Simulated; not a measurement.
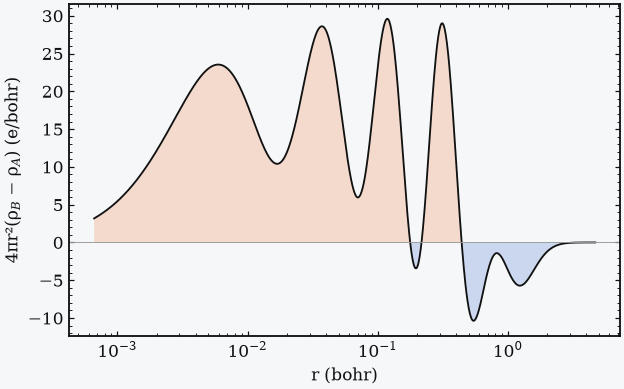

Two nuclei with the same 70 electrons, [Xe] 4f14 5d2 (5d3/2: 2), were computed: Os⁶⁺; Po¹⁴⁺. Theory: Dirac Kohn-Sham, BLYP, spin-unpolarised, spherical densities, finite nucleus (computed with the in-house radial solver).

The plot shows the radial density of run B less that of run A; on the logarithmic r axis, areas aren't charges.

Question: Which run is A and which is B? Where does the charge move?

Answer: A is Os⁶⁺; B is Po¹⁴⁺. B holds 6.9 electrons more than A where the difference is positive (most at r = 0.12 bohr) and 6.9 electrons fewer where it is negative (most at r = 0.55 bohr), with no net change. The larger nuclear charge draws every shell in.

Timing: of two timed runs behind this, the shorter took 0.16 s of wall time and the longer 0.17 s, on one thread (processor not recorded).
